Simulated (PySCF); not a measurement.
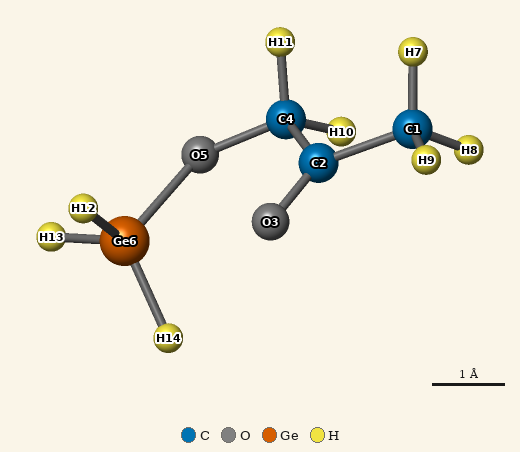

**Figure 1.** The input geometry (ball-and-stick view, seen at a tilt; atoms are numbered from 1 in the order of the input). Sticks mark near contacts. Bond lengths as drawn: C–C 1.50 to 1.51 Å, C–H 1.09 to 1.10 Å, C–O 1.21 to 1.38 Å, Ge–H 1.50 Å and Ge–O 1.78 Å.

**NMR shielding calculation of C3H8GeO2**

The run: NMR shielding calculation of C3H8GeO2, SMILES CC(=O)C[O][GeH3]. Method and program: GIAO BLYP/pcSseg-1 NMR shielding, non-relativistic, gas phase (PySCF 2.14.0).

The geometry comes from this level: GFN2-xTB. It belongs to a series of runs on one base structure; here: BLYP/pcSseg-1; grid level 4; conv 1e-08. Figures and captions count atoms from 1; the log counts them from 0 in places.

Input file
```
{"job": {"kind": "nmr", "xc": "BLYP", "basis": "pcSseg-1", "pop": true, "scf": {"conv": 1e-08}, "grid": 4}, "charge": 0, "multiplicity": 1}
C     -2.242211     0.583826    -0.116765
C     -0.753536     0.557361     0.075802
O     -0.152232     1.390989     0.706469
C     -0.017581    -0.589624    -0.578329
O      1.354303    -0.549437    -0.398362
Ge     2.324932     0.637157     0.513053
H     -2.677776    -0.364886     0.187161
H     -2.468891     0.733694    -1.170499
H     -2.679314     1.392859     0.462553
H     -0.247493    -0.578355    -1.653953
H     -0.416581    -1.528246    -0.165569
H      2.044198     0.618704     1.985616
H      3.634287    -0.036231     0.217363
H      2.297218     2.011741    -0.086706
```

The first line tells a small driver script what to run in PySCF; the rest is the geometry in Å.

Hardware: 1 CPU thread, shared host.

Run as:
```bash
OMP_NUM_THREADS=1 python <driver script> task.json out
```

Log
```
final grid: 298200 points
cycle   1  E = -2345.9839350317  dE =  1.567e-01  |g| = 1.629e+00  |ddm| = 3.465e+00
cycle   2  E = -2344.2545646022  dE =  1.729e+00  |g| = 3.327e+00  |ddm| = 4.779e+00
cycle   3  E = -2346.2053815909  dE = -1.951e+00  |g| = 7.788e-01  |ddm| = 4.343e+00
cycle   4  E = -2346.3069339359  dE = -1.016e-01  |g| = 2.068e-01  |ddm| = 6.122e-01
cycle   5  E = -2346.3075792461  dE = -6.453e-04  |g| = 1.836e-01  |ddm| = 2.843e-01
cycle   6  E = -2346.3138266786  dE = -6.247e-03  |g| = 2.803e-02  |ddm| = 1.611e-01
cycle   7  E = -2346.3139814099  dE = -1.547e-04  |g| = 5.190e-03  |ddm| = 3.194e-02
cycle   8  E = -2346.3139873661  dE = -5.956e-06  |g| = 1.429e-03  |ddm| = 5.491e-03
cycle   9  E = -2346.3139877901  dE = -4.241e-07  |g| = 2.890e-04  |ddm| = 1.427e-03
cycle  10  E = -2346.3139878069  dE = -1.683e-08  |g| = 1.105e-04  |ddm| = 3.699e-04
cycle  11  E = -2346.3139878096  dE = -2.601e-09  |g| = 2.197e-05  |ddm| = 1.319e-04
converged SCF energy = -2346.3139878096

GIAO shielding tensors (ppm)
atom      isotropic    diamagn.    paramagn.     s11        s22        s33       span
  0 C      151.214     251.223    -100.009    132.308    134.763    186.570     54.262
  1 C      -39.553     254.177    -293.731   -120.006    -84.537     85.883    205.890
  2 O     -280.802     404.238    -685.041   -799.450   -388.612    345.655   1145.105
  3 C      101.884     249.444    -147.560     67.857     90.940    146.856     78.998
  4 O      326.762     401.110     -74.348    268.261    327.824    384.200    115.939
  5 Ge    1327.096    2753.851   -1426.755   1196.389   1224.775   1560.125    363.736
  6 H       29.646      30.021      -0.375     26.513     29.365     33.061      6.548
  7 H       29.654      29.396       0.258     26.632     28.938     33.392      6.760
  8 H       29.815      28.803       1.012     26.625     28.393     34.427      7.802
  9 H       26.880      30.884      -4.004     21.935     25.979     32.724     10.789
 10 H       26.941      31.271      -4.330     21.925     26.098     32.799     10.874
 11 H       26.220      29.533      -3.312     20.087     22.156     36.419     16.332
 12 H       27.027      28.953      -1.926     19.674     23.127     38.279     18.604
 13 H       26.214      29.348      -3.134     20.037     22.191     36.414     16.378
```

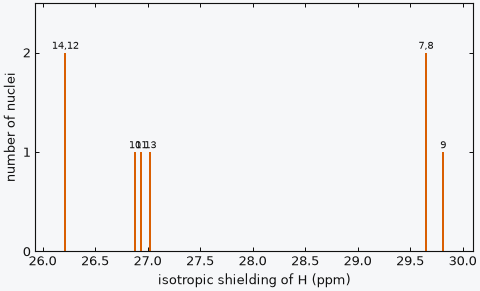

**Figure 2.** Isotropic shieldings of the hydrogen nuclei in this fixed geometry, labelled by atom number; shielding grows to the right, so chemical shift grows to the left. The least shielded is H14 (26.2 ppm), the most shielded H9 (29.8 ppm).

Key numbers

```tsv
quantity	value
outcome	converged
total energy	−2346.313988 hartree
HOMO	−5.98 eV
LUMO	−1.90 eV
dipole moment	3.30 D
isotropic shielding, C	−39.6 to 151.2 ppm
isotropic shielding, O	−280.8 to 326.8 ppm
isotropic shielding, Ge	1327.1 ppm
isotropic shielding, H	26.2 to 29.8 ppm
wall time	2.7 min
peak memory	0.75 GiB
```

Remarks

Settings chosen away from the usual ones: BLYP/pcSseg-1; grid level 4; conv 1e-08. Spin–orbit coupling is left out, which matters for the heavy atoms.

Hardware used: one thread of Intel Xeon at 2.5 GHz. The machine was shared with other jobs.
